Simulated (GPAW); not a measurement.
# Work function of 1T-SbSeBr monolayer at several levels, part 2 of 2

How far do functional and basis move the work function of 1T-SbSeBr monolayer? Where a layer proves gapped, the work function hangs on where the smearing puts the Fermi level, and the band edges take its place.

GPAW 26.7.0; GPAW, PAW setups; layer in a repeated cell with vacuum, relaxation of atoms and in-plane cell (the session's first sound run).

So far, upper work function (eV): step 3 (the slab's potential, PBE, GPAW) 5.11; step 4 (OptPBE vdW: xc = "optPBE-vdW", GPAW, PAW setups, GPAW) 5.30; step 5 (self-consistent run: xc = "revPBE") 4.99; step 6 (self-consistent run: xc = "RPBE") 4.98; step 7 (self-consistent run: xc = "vdW-DF2", GPAW, PAW setups, GPAW) 5.46.

## (8) Self-consistent run: xc = "LDA"

Level of this step: GPAW, PAW setups; slab in vacuum (GPAW).

The same geometry under LDA, to see how far the functional moves the levels against the vacuum.

File run.py:

```python
import json
import numpy as np
from ase import Atoms
from gpaw import GPAW, PW

slab = Atoms(
    ['Br', 'Sb', 'Se'],
    positions=[
        [2.03688, 1.17599, 8.00000],
        [0.00000, 0.00000, 9.88844],
        [-0.00000, 2.35198, 11.41798]],
    cell=[[4.07376, 0.0, 0.0], [-2.03688, 3.52797, 0.0], [0.0, 0.0, 19.418]],
    pbc=[True, True, False])

slab.calc = GPAW(mode=PW(400), xc='LDA', kpts={'size': (9, 9, 1), 'gamma': True},
                 occupations={'name': 'fermi-dirac', 'width': 0.05}, nbands='160%',
                 convergence={'density': 1e-05}, maxiter=200,
                 poissonsolver={'dipolelayer': 'xy'},
                 symmetry={'tolerance': 1e-3}, txt='slab.txt')
result = {}
energy = slab.get_potential_energy()
fermi = slab.calc.get_fermi_level()
v = slab.calc.get_electrostatic_potential().mean((0, 1)) - fermi
n = slab.calc.get_pseudo_density().mean((0, 1))
L = slab.cell[2, 2]
z = np.arange(len(v)) * L / len(v)
low, high = slab.positions[:, 2].min(), slab.positions[:, 2].max()
below, above = np.interp([low - 5.8, high + 5.8], z, v)
slopes = [np.interp(x, z, np.gradient(v, z)) for x in (low - 5.8, high + 5.8)]
eps = np.array([[slab.calc.get_eigenvalues(k, s) for k in range(len(slab.calc.get_ibz_k_points()))]
                for s in range(slab.calc.get_number_of_spins())]) - fermi
top, bottom = eps[eps < 0].max(), eps[eps > 0].min()
dipole = slab.get_dipole_moment()[2]
print(f'energy {energy:.4f} eV, Fermi level {fermi:.4f} eV, dipole {dipole:.5f} e A')
print(f'potential 5.8 A off the faces, from the Fermi level: lower {below:.4f} eV, upper {above:.4f} eV')
print(f'slope of the potential there: lower {slopes[0]:.5f}, upper {slopes[1]:.5f} eV/A')
print(f'nearest levels on the mesh: {top:.4f} and {bottom:.4f} eV')
print('magnetic moment', round(slab.get_magnetic_moment(), 3))
result.update(energy=energy, fermi=fermi, dipole=dipole, below=below, above=above, slopes=slopes, edges=[top, bottom],
              z=z.tolist(), v=v.tolist(), n=n.tolist(), positions=slab.positions.tolist(),
              forces=slab.get_forces(apply_constraint=False).tolist(), moments=slab.get_magnetic_moments().tolist())
json.dump(result, open('result.json', 'w'))
```

Started as:

```
OMP_NUM_THREADS=1 OPENBLAS_NUM_THREADS=1 python run.py
```

Log:

```text
energy -12.2208 eV, Fermi level -2.5487 eV, dipole 0.03887 e A
potential 5.8 A off the faces, from the Fermi level: lower 5.8962 eV, upper 5.4089 eV
slope of the potential there: lower -0.00005, upper 0.00006 eV/A
nearest levels on the mesh: -0.5909 and 0.4924 eV
magnetic moment 0.0
```

Elapsed: 27 s, on 1 thread of Arm Neoverse V1, shared host; peak memory 0.21 GiB.

This step gave:

```
dipole along the normal                    : 0.03887 e·Å
levels nearest the Fermi level on the mesh : -0.5909, 0.4924 eV from the Fermi level
upper work function                        : 5.409 eV
lower work function                        : 5.896 eV
upper ionisation energy                    : 6.000 eV
```

The highest filled level lies 0.591 eV under the Fermi level, so the ionisation energy from the upper face is 5.409 + 0.591 = 6.000 eV, against 5.751 eV in the base run.

## (9) Real-space grid: mode = "fd"

A real-space grid is a second complete basis, so it checks the plane-wave result.

run.py: that of step 8 with these lines changed.

```diff
@@ -3,3 +3,3 @@
 from ase import Atoms
-from gpaw import GPAW, PW
+from gpaw import GPAW
 
@@ -14,3 +14,3 @@
 
-slab.calc = GPAW(mode=PW(400), xc='LDA', kpts={'size': (9, 9, 1), 'gamma': True},
+slab.calc = GPAW(mode='fd', h=0.18, xc='PBE', kpts={'size': (9, 9, 1), 'gamma': True},
                  occupations={'name': 'fermi-dirac', 'width': 0.05}, nbands='160%',
```

Log:

```text
energy -10.8097 eV, Fermi level -5.3498 eV, dipole 0.03887 e A
potential 5.8 A off the faces, from the Fermi level: lower 5.5939 eV, upper 5.1056 eV
slope of the potential there: lower -0.00000, upper 0.00001 eV/A
nearest levels on the mesh: -0.6429 and 0.5436 eV
magnetic moment 0.0
```

Run time: 97 s. Hardware: 1 thread; peak memory 0.51 GiB.

Numbers from this step:

| Property | Result |
| --- | --- |
| levels nearest the Fermi level on the mesh | -0.6429, 0.5436 eV from the Fermi level |
| upper work function | 5.106 eV |
| lower work function | 5.594 eV |
| upper ionisation energy | 5.748 eV |

The highest filled level lies 0.643 eV under the Fermi level, so the ionisation energy from the upper face is 5.106 + 0.643 = 5.748 eV, against 5.751 eV in the base run.

## (10) Atomic orbitals: mode = "lcao"

Atom-centred orbitals end a few angstrom from the surface, which tests how much the density's tail matters.

run.py: that of step 9 with these lines changed.

```diff
@@ -14,4 +14,4 @@
 
-slab.calc = GPAW(mode='fd', h=0.18, xc='PBE', kpts={'size': (9, 9, 1), 'gamma': True},
-                 occupations={'name': 'fermi-dirac', 'width': 0.05}, nbands='160%',
+slab.calc = GPAW(mode='lcao', basis='dzp', h=0.18, xc='PBE', kpts={'size': (9, 9, 1), 'gamma': True},
+                 occupations={'name': 'fermi-dirac', 'width': 0.05}, nbands='120%',
                  convergence={'density': 1e-05}, maxiter=200,
```

Log:

```text
energy -9.8124 eV, Fermi level -5.1307 eV, dipole 0.03439 e A
potential 5.8 A off the faces, from the Fermi level: lower 5.3466 eV, upper 4.9148 eV
slope of the potential there: lower -0.00000, upper -0.00000 eV/A
nearest levels on the mesh: -0.6609 and 0.5575 eV
magnetic moment 0.0
```

It took 20 s on 1 thread; peak memory 0.28 GiB.

This step gave:

* dipole along the normal: 0.03439 e·Å
* levels nearest the Fermi level on the mesh: -0.6609, 0.5575 eV from the Fermi level
* upper work function: 4.915 eV
* lower work function: 5.347 eV
* upper ionisation energy: 5.576 eV

The highest filled level lies 0.661 eV under the Fermi level, so the ionisation energy from the upper face is 4.915 + 0.661 = 5.576 eV, against 5.751 eV in the base run.

## (11) Cost and result by level

Times are for 1 thread of Arm Neoverse V1, shared host. The runs compared:

| no. | run | upper ionisation energy (eV) | time | memory (GiB) |
| --- | --- | --- | --- | --- |
| 1 | pw | 5.751 | 26 s | 0.22 |
| 2 | optPBE vdW | 5.969 | 37 s | 0.4 |
| 3 | revPBE | 5.660 | 26 s | 0.22 |
| 4 | RPBE | 5.662 | 26 s | 0.22 |
| 5 | vdW DF2 | 6.125 | 38 s | 0.4 |
| 6 | LDA | 6.000 | 27 s | 0.21 |
| 7 | fd | 5.748 | 97 s | 0.51 |
| 8 | lcao | 5.576 | 20 s | 0.28 |

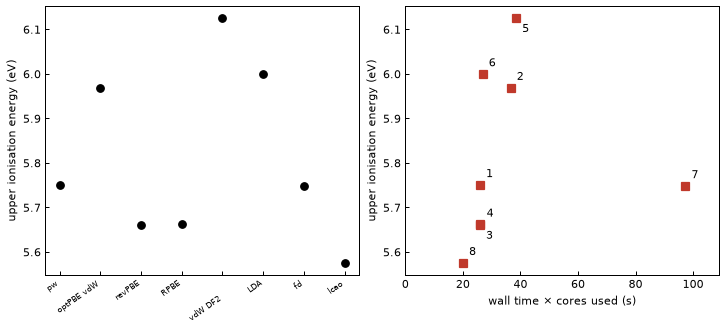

The series as plots; the last panel sets the first result against cost, with the runs numbered as in the table.

## (12) Side by side

Results and costs are gathered.

This step: comparison of work functions, dipole and cost (GPAW 26.7.0).

Ladder, by row:

| step | code | work function, upper (eV) | work function, lower (eV) | dipole (e Å) | wall time (s) | peak memory (GiB) | threads |
| --- | --- | --- | --- | --- | --- | --- | --- |
| pw | GPAW | 5.107 | 5.594 | 0.03882 | 25.89 | 0.22 | 1 |
| optPBE-vdW | GPAW | 5.301 | 5.791 | 0.03902 | 36.55 | 0.4 | 1 |
| revPBE | GPAW | 4.989 | 5.479 | 0.03903 | 25.85 | 0.22 | 1 |
| RPBE | GPAW | 4.985 | 5.477 | 0.03927 | 26.07 | 0.22 | 1 |
| vdW-DF2 | GPAW | 5.462 | 5.963 | 0.03993 | 38.44 | 0.4 | 1 |
| LDA | GPAW | 5.409 | 5.896 | 0.03886 | 26.81 | 0.21 | 1 |
| fd | GPAW | 5.106 | 5.594 | 0.03887 | 97.25 | 0.51 | 1 |
| lcao | GPAW | 4.915 | 5.347 | 0.03439 | 19.97 | 0.28 | 1 |

## (13) Summary of results

* work function, upper and lower face (Fermi level placed in the gap by the smearing): 5.107 and 5.594 eV
* ionisation energy from the upper face (highest filled level on the mesh): 5.75 eV
* electron affinity from the upper face (lowest empty Kohn-Sham level on the mesh): 4.56 eV
* dipole along the normal: 0.0388 e Å

What this shows: With plane waves and PBE the ionisation energy from the upper face is 5.75 eV and the Kohn-Sham electron affinity 4.56 eV. The two faces differ by 0.49 eV, the step that the slab's dipole makes (e p/(ε0 A) gives 0.49 eV), so the dipole layer is needed. The levels nearest the Fermi level on the mesh lie 1.19 eV apart, so the slab is gapped there: the smearing puts the Fermi level inside the gap, and from either face the ionisation energy is the work function plus 0.64 eV. Both are Kohn-Sham levels on the mesh, and semilocal gaps are too small, so the affinity tends to come out too large and the ionisation energy too small. Work functions of a gapped slab move with the place of the Fermi level in the gap; over the runs without a planted fault the highest filled level on the mesh lies 5.58 (lcao) to 6.12 eV (vdW-DF2) under the upper vacuum level. With elements this heavy, spin-orbit coupling can move band edges by tenths of an eV. The relaxation of atoms and cell ran in a fully periodic cell without the dipole layer, so the atoms of this polar layer felt a small spurious field. The layer's cell and atoms come from the relaxation; spin-orbit coupling and temperature are left out.

[Logs are printed without paths, hosts, clocks, repeated set-up lines and the standing remarks that a program may print on its own settings, such as how far it seeks lower states.]

[Hosts, paths, dates, database ids (printed as entryN), source tags and the programs' standing remarks are cut or masked in the printed files.]
